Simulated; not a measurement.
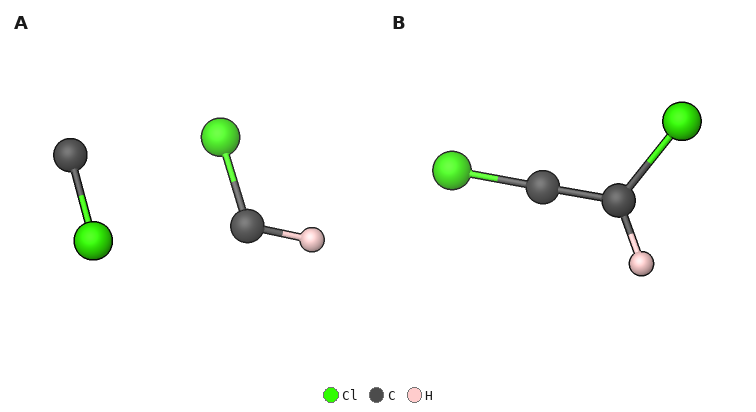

2 stationary structures of one formula. State: charge +1, singlet. Geometries: PBE0-D4/def2-TZVP. Electronic energies: B3LYP-D4/def2-TZVPP, without zero-point energy. No frequency run is at hand to confirm each as a minimum.

Which structure is the most stable?

Answer. B is lowest (Cs); A lies 4.546 eV above it (Cs).

Of two timed runs behind this (B3LYP-D4/def2-TZVPP; inputs of 5 atoms), the shorter took 2 s of wall time and the longer 2.1 s, on 2 threads of Arm Neoverse V1. The hosts were shared, so the times are rough. The program was a development build.
